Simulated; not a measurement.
Lu (P6_3/mmc, No. 194): a calculation's starting geometry.

Space group P6_3/mmc (No. 194). a = 3.496 Å, b = 3.496 Å, c = 5.450 Å, α = 90.00°, β = 90.00°, γ = 120.00°
```tsv
atom	site	symmetry	x	y	z
Lu	2d	-6m2	0.3333	0.6667	0.7500
```

Q: What will a projected-potential map along [210] show? Computed as the sum of neutral-atom potentials (tabulated electron scattering factors, B = 0.8 Å²) projected along the beam and smoothed by 0.25 Å; brighter is more positive. The display is stretched by a gamma of 0.7; percentages refer to the linear signal.

A: The columns repeat on a rectangular net of 1.75 × 2.72 Å (plane group p2mm). All columns are alike (Lu). The shortest distance between visible columns is 1.75 Å in projection. Along the beam the structure repeats every 6.06 Å (by the cell; the image doesn't show it).

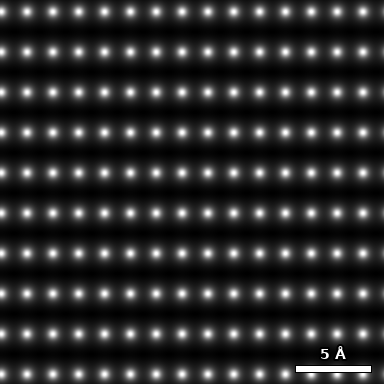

The simulated image.

Q: What mean inner potential do neutral atoms give for this crystal?

A: About 22 V (the sum of the forward scattering factors over the cell volume; bonding usually lowers the true value).

Time and hardware: a run of the calculation behind this (2 atoms in its input, 2 SCF iterations) took 3.2 min on 4 threads (processor not recorded). The program was a development build.
